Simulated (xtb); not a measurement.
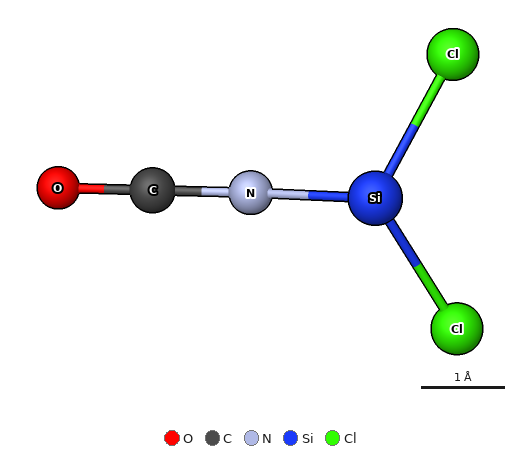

**Figure 1.** The input geometry (ball-and-stick view, seen on its broad side).

**Single-point calculation of CCl$_{2}$NOSi**

- system: CCl$_{2}$NOSi, multiplicity 2, SMILES O=C=N[Si](Cl)Cl
- method: GFN1-xTB (xtb 6.7.1 later snapshot)

The run did not end well. The geometry comes from this level: GFN2-xTB.

The input (mol.xyz):
```
6
start
O     -2.771830    -0.036470    -0.667380
C     -1.648340    -0.014930    -0.408140
N     -0.487020     0.091480    -0.158570
Si     1.062900    -0.479330     0.316870
Cl     2.339810     0.031120    -1.152390
Cl     1.504470     0.408140     2.069600
```

File xcontrol:
```
$chrg 0
$spin 1
$scc
   maxiterations=3
$end
```

Launched with:
```bash
xtb --input xcontrol --gfn 1 -- mol.xyz | tee xtb.out
```

Output:
```
* xtb version 6.7.1
   ID    Z sym.   atoms
    1    8 O      1
    2    6 C      2
    3    7 N      3
    4   14 Si     4
    5   17 Cl     5, 6

           -------------------------------------------------
          |                Calculation Setup                |
           -------------------------------------------------

          program call               : xtb --input xcontrol --gfn 1 -- mol.xyz
          coordinate file            : mol.xyz
          omp threads                :                     1

           -------------------------------------------------
          |                 G F N 1 - x T B                 |
           -------------------------------------------------

      * Hamiltonian:
        H0-scaling (s, p, d)           1.850000    2.250000    2.000000
        zeta-weighting                 0.000000
      * Dispersion:
        s8                             2.400000
        a1                             0.630000
        a2                             5.000000
        s9                             0.000000
      * Repulsion:
        kExp                           1.500000
        rExp                           1.000000
      * Coulomb:
        alpha                          2.000000
        third order                    atomic
        anisotropic                    false
      * Halogen bond correction:
        rad-scale                      1.300000
        damping                        0.440000

          ...................................................
          :                      SETUP                      :
          :.................................................:
          :  # basis functions                  42          :
          :  # atomic orbitals                  39          :
          :  # shells                           15          :
          :  # electrons                        33          :
          :  # halogen bonds                     4          :
          :  max. iterations                     3          :
          :  Hamiltonian                  GFN1-xTB          :
          :  restarted?                      false          :
          :  GBSA solvation                  false          :
          :  PC potential                    false          :
          :  electronic temp.          300.0000000     K    :
          :  accuracy                    1.0000000          :
          :  -> integral cutoff          0.2500000E+02      :
          :  -> integral neglect         0.1000000E-07      :
          :  -> SCF convergence          0.1000000E-05 Eh   :
          :  -> wf. convergence          0.2000000E-04 e    :
          :  Broyden damping             0.4000000          :
          :  net charge                          0          :
          :  unpaired electrons                  1          :
          ...................................................

 iter      E             dE          RMSdq      gap      omega  full diag
   1    -20.5252057 -0.205252E+02  0.884E+00    4.19       0.0  T
   2    -20.6243913 -0.991855E-01  0.533E+00    2.53       1.0  T
   3    -20.6366724 -0.122811E-01  0.284E+00    3.64       1.0  T

   *** convergence criteria cannot be satisfied within 3 iterations ***

         #    Occupation            Energy/Eh            Energy/eV
      -------------------------------------------------------------
         1        2.0000           -0.9254262             -25.1821
       ...           ...                  ...                  ...
        11        2.0000           -0.5056931             -13.7606
        12        2.0000           -0.4972516             -13.5309
        13        2.0000           -0.4948403             -13.4653
        14        2.0000           -0.4819515             -13.1146
        15        2.0000           -0.4778842             -13.0039
        16        2.0000           -0.4653535             -12.6629
        17        1.0000           -0.3517842              -9.5725 (HOMO)
        18                         -0.2181055              -5.9350 (LUMO)
        19                         -0.2109244              -5.7395
        20                         -0.1445933              -3.9346
        21                         -0.1436090              -3.9078
        22                         -0.1313782              -3.5750
       ...                                ...                  ...
        39                          1.5607727              42.4708
      -------------------------------------------------------------
                  HL-Gap            0.1336787 Eh            3.6376 eV
             Fermi-level           -0.3467569 Eh           -9.4357 eV

 SCC (total)                   0 d,  0 h,  0 min,  0.005 sec
 SCC setup                      ...        0 min,  0.000 sec (  0.952%)
 Dispersion                     ...        0 min,  0.000 sec (  0.327%)
 classical contributions        ...        0 min,  0.000 sec (  0.142%)
 integral evaluation            ...        0 min,  0.001 sec ( 30.818%)
 iterations                     ...        0 min,  0.001 sec ( 18.737%)
 molecular gradient             ...        0 min,  0.002 sec ( 45.644%)
 printout                       ...        0 min,  0.000 sec (  3.207%)

########################################################################
[ERROR] Program stopped due to fatal error
-3- Single point calculation terminated
-2- xtb_calculator_singlepoint: Electronic structure method terminated
-1- scf: Self consistent charge iterator did not converge
########################################################################
```

Standard error:
```
ERROR STOP
Error termination. Backtrace:
abnormal termination of xtb
```

What the run reported:

```json
{"quantity": "outcome", "value": "not converged"}
{"quantity": "electrons treated", "value": "33"}
{"quantity": "basis functions", "value": "42"}
{"quantity": "hardware", "value": "1 thread of Arm Neoverse V2, 24 GiB of memory available, shared host"}
{"quantity": "peak memory", "value": "0.074 GiB"}
```

What went wrong:

Settings chosen away from the usual ones: method = gfn1-xtb; task = energy; x = {"max_iter": 3}. The run did not converge. Its last values are not results. The record of the run, not the program, notes: no spin polarisation: high-spin states lie too high.

Run time: the xtb run behind this (6 atoms in its input) lasted 0.02 s of wall time on one thread of Arm Neoverse V2. The machine was shared with other jobs, which can slow a run.
